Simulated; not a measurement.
# Single-point calculation, with input and output: CH5NSi (charge +1)

CH5NSi, charge +1, multiplicity 2, computed with HF/3-21G, UHF.

The geometry was optimised with HF/3-21G.

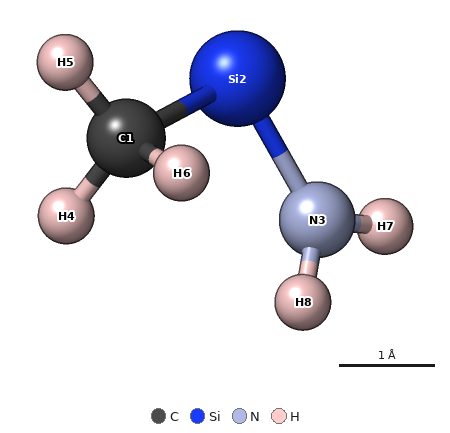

Fig. 1: The input geometry (ball-and-stick view, seen at a tilt; atoms are numbered from 1 in the order of the input). Bond lengths as drawn: C–H 1.08 to 1.09 Å, C–Si 1.95 Å, H–N 1.00 Å and N–Si 1.73 Å.

**Input file**
```yaml
crystal:
  periodic: [false, false, false]
  atoms:
    - {symbol: C, position_ang: [-0.646933, 0.832691, -0.617064]}
    - {symbol: Si, position_ang: [1.146715, 0.559834, 0.110473]}
    - {symbol: N, position_ang: [0.907121, -1.025517, 0.765276]}
    - {symbol: H, position_ang: [-0.888026, 0.067286, -1.353304]}
    - {symbol: H, position_ang: [-0.727779, 1.801392, -1.096752]}
    - {symbol: H, position_ang: [-1.397243, 0.779544, 0.170490]}
    - {symbol: H, position_ang: [1.641932, -1.515677, 1.238871]}
    - {symbol: H, position_ang: [0.056314, -1.556453, 0.726209]}
basis:
  gaussian:
    orbitals: 3-21G.json
hamiltonian:
  xc: hf
total_charge: 1
magnetization:
  spin_polarized: true
  initial_magnetization: 1
```

Hardware: 1 thread of Arm Neoverse V2, 24 GiB of memory available, shared host.

Run as:
```bash
dft run input.yaml --threads 1 --pin off --max-ram 3480MiB --events-out events.jsonl --progress --plain --runs-dir runs
```

**The program's output**
```
Functional definition: HF
  name "HF"
  exchange = exact_x
  correlation = 0
506 factors; integrals over basis functions are off by at most 1.0e-3 eV
mean field evaluation 1: about -10385.3487 eV, gradient 3.4e1 eV
mean field evaluation 2: about -10385.4927 eV, gradient 3.4e1 eV
mean field evaluation 4: about -10390.5927 eV, gradient 2.6e0 eV
mean field evaluation 8: about -10390.6857 eV, gradient 2.4e-1 eV
mean field evaluation 16: about -10390.6904 eV, gradient 5.1e-5 eV
mean field -10390.69035029 eV, -381.8508273103 hartree, gradient 5.1e-5 eV, S^2 0.776654; 0 other end points of the search recorded, 0 dependent functions left out
reference -10390.69035029 eV, -381.8508273103 hartree; 16, 15 occupied and 25, 26 virtual orbitals, 506 factors
Total energy: -10390.69035029 eV, -381.8508273103 hartree
```

**Key numbers**

| quantity | value |
| --- | --- |
| outcome | converged |
| total energy | −381.850827 hartree |
| basis functions | 41 |
| ⟨S²⟩ | 0.777 |
| SCF solution under orbital rotations | stable |
| peak memory | 0.083 GiB |

Cost: the run behind this (8 atoms in its input) took 0.3 s of wall time on one thread of Arm Neoverse V2. The machine was shared, so the time is rough. The program was a development build.
